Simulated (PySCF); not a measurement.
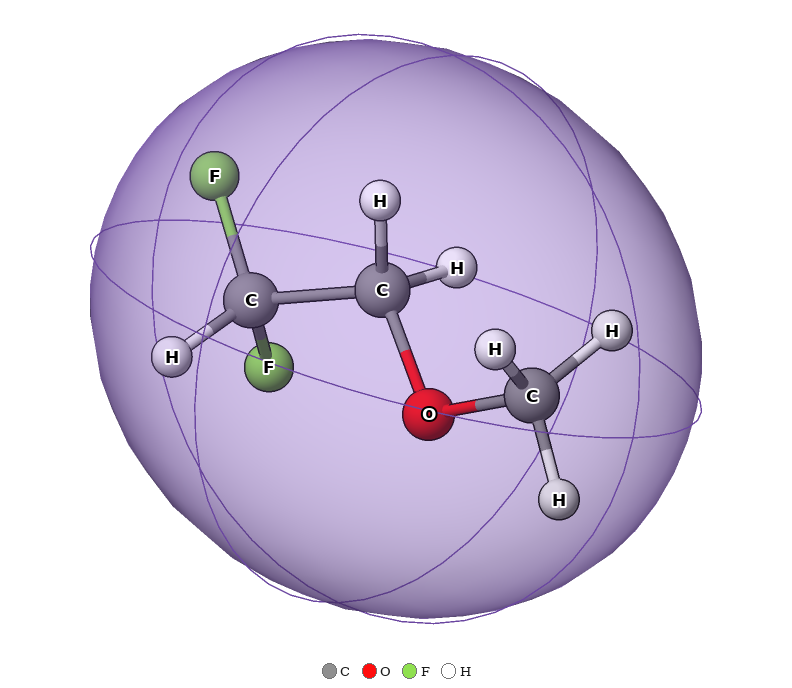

The ellipsoid shows the static dipole polarisability: its half-axes are proportional to the principal values. Geometry: a frame of a GFN2-xTB molecular-dynamics simulation, not a minimum. Method: PBE0/def2-SVPD (PySCF 2.14.0).

**How large and how anisotropic is the polarisability?**

Principal values 41.6, 44.4, 54.5 bohr³; mean 46.8 bohr³ (6.94 Å³); anisotropy 11.7 bohr³, so the longest axis is 1.31 times the shortest.

Run time: the TDDFT PBE0/def2-SVPD run behind this (12 atoms in its input) took 28 s on one thread of Arm Neoverse N1, with a peak memory of 0.73 GiB. The host was shared with other jobs.
